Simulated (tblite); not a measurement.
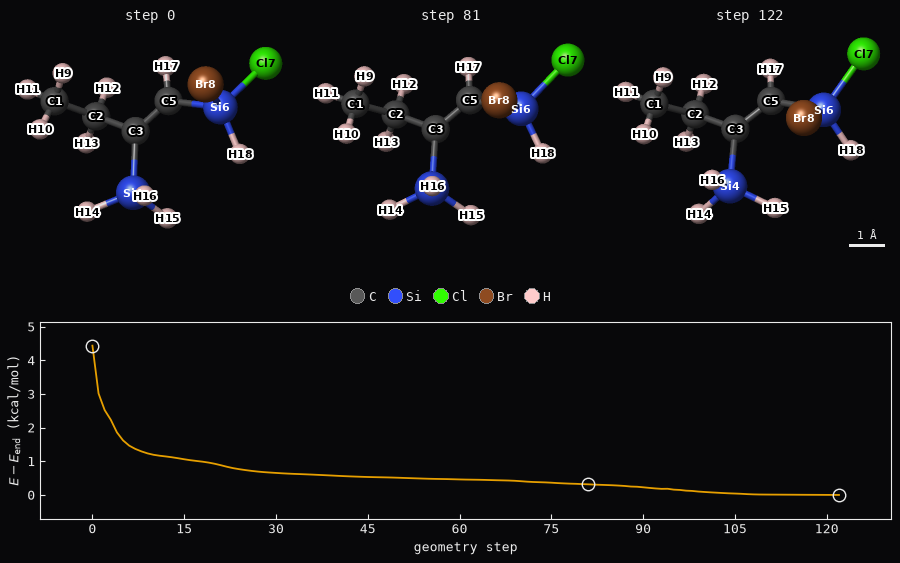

Frames of a relaxation of C₄H₁₀BrClSi₂, marked on the history of the run. The picture is a ball-and-stick view, seen at a tilt.

All numbers below come from GFN2-xTB geometry optimisation, gas phase (tblite 0.8.0). 

> What happens along the run?

The energy falls by 4.44 kcal/mol in 122 geometry steps. The largest move after the best rigid fit is that of H15, 1.12 Å. Largest moves by element: H 1.12 Å, Br 1.01 Å, Cl 0.52 Å, Si 0.33 Å, C 0.31 Å. Among the contacts that change: Si4–H16 1.499 → 1.461 Å, C2–C3 1.536 → 1.502 Å, C5–Si6 1.835 → 1.869 Å, Si6–H18 1.486 → 1.453 Å. Bond angles that change, for instance: Br8–Si6–H18 111.7° → 103.7°, C5–Si6–Cl7 103.9° → 108.7°, Si6–C5–H17 110.2° → 114.4°. Among other motions, groups turn about C3–Si4 by about 40°, C5–Si6 by about 35°. The run took 1.2 s on 1 thread of Arm Neoverse V2, on a shared host. From step 0 to 81: Br8 moves most (0.51 Å), energy −4.12 kcal/mol. From step 81 to 122: H15 moves most (0.69 Å), energy −0.32 kcal/mol.

| step | E − E(0), kcal/mol |
| --- | --- |
| 0 | 0.00 |
| 1 | -1.42 |
| 2 | -1.92 |
| 3 | -2.20 |
| 4 | -2.58 |
| 5 | -2.82 |
| 6 | -2.97 |
| 7 | -3.07 |
| 8 | -3.14 |
| 9 | -3.20 |
| 10 | -3.24 |
| 16 | -3.40 |
| 22 | -3.60 |
| 28 | -3.76 |
| 34 | -3.82 |
| 39 | -3.86 |
| 45 | -3.90 |
| 51 | -3.93 |
| 57 | -3.96 |
| 63 | -3.99 |
| 69 | -4.02 |
| 75 | -4.07 |
| 81 | -4.12 |
| 87 | -4.17 |
| 93 | -4.26 |
| 98 | -4.32 |
| 104 | -4.39 |
| 110 | -4.43 |
| 116 | -4.43 |
| 122 | -4.44 |
